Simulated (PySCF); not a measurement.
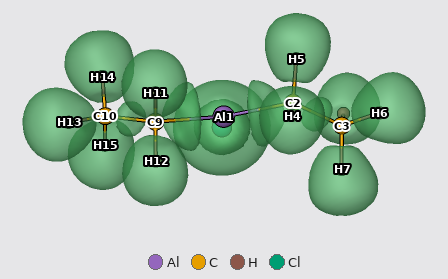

Figure. C4H10AlCl. Isosurface of the ELF at 0.8 (green), seen from one side. Core shells and regions of very low density are left out.

Geometry: PBE0-D3(BJ)/def2-SVP.

These are results of PySCF 2.14.0, PBE0/pcSseg-1 Al:pcSseg-2, SCF density, gas phase, non-relativistic, not measurements.

```xyz
16

Al   -0.1330   -0.2760   -0.0822
C     1.7704   -0.3921    0.3550
C     2.2280   -1.6224    1.1390
H     2.0693    0.5389    0.8705
H     2.2981   -0.3476   -0.6188
H     3.3229   -1.6526    1.2629
H     1.7891   -1.6474    2.1494
H     1.9261   -2.5577    0.6424
C    -1.1707    1.3618   -0.3351
C    -2.5046    1.2276   -1.0686
H    -0.5226    2.1164   -0.8181
H    -1.3382    1.7643    0.6842
H    -3.0565    2.1812   -1.1063
H    -2.3674    0.8908   -2.1083
H    -3.1603    0.4868   -0.5850
Cl   -1.1850   -2.1062   -0.3145
```

What do the ELF domains correspond to?

The ELF exceeds this value in two regions between bonded Al–C atoms (shared pairs), two regions between bonded C–C atoms (shared pairs), ten regions around hydrogen nuclei and one region on Cl in which the atom's valence shell and bonds are merged.

Values along some short contacts:
C–C (1.53 Å): the ELF peaks at about 0.95 between the atoms, as expected for localised, covalent bonding. C–Al (1.96 Å): the ELF peaks at about 0.95 between the atoms; a shared but strongly polarised pair.

Run time: the PBE0/pcSseg-1 Al:pcSseg-2 NMR shielding run behind this (16 atoms in its input) took 24 s of wall time on one thread of Arm Neoverse V2, with a peak memory of 1.1 GiB. The host was shared, so the time is rough.
